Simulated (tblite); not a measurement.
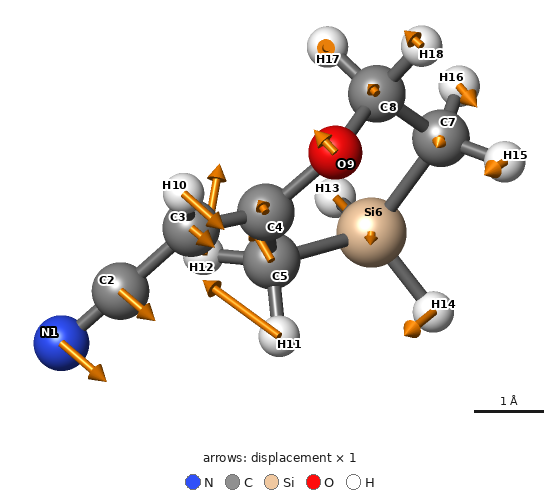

A relaxation of C₆H₉NOSi. The starting structure is drawn; orange arrows show the displacements, at their true length. The two geometries are superimposed by the best rigid fit.

Style: ball-and-stick. Shown from a free direction.

The calculation used GFN2-xTB geometry optimisation, gas phase in tblite. 

Question: Which element moves most?

Answer: Hydrogen: up to 1.54 Å, against 0.92 Å for nitrogen.

Question: What did the optimiser do to the structure, and how much energy did it gain?

Answer: After 126 geometry steps the energy has fallen by 0.782 eV. The atom that moves furthest after the best rigid fit is H11 (1.54 Å). Largest moves by element: H 1.54 Å, N 0.92 Å, C 0.71 Å, O 0.47 Å, Si 0.20 Å. Near-neighbour distances that change, for instance: C5–Si6 1.837 → 1.913 Å, C5–H11 1.137 → 1.088 Å, Si6–C7 1.865 → 1.911 Å, C7–H16 1.134 → 1.089 Å. Bond angles that change, for instance: C5–Si6–C7 110.5° → 99.6°, C4–C5–Si6 116.3° → 108.1°, C3–C4–O9 124.6° → 117.2°. Among other motions, torsion angles change about C4–C5 by about 65°, C4–O9 by about 45°, C5–Si6 by about 45°.

Time and hardware: the GFN2-xTB geometry optimisation behind this (18 atoms in its input) took 1.8 s on one thread of Arm Neoverse N1, with a peak memory of 0.18 GiB. The host was shared with other jobs, which can slow a run.
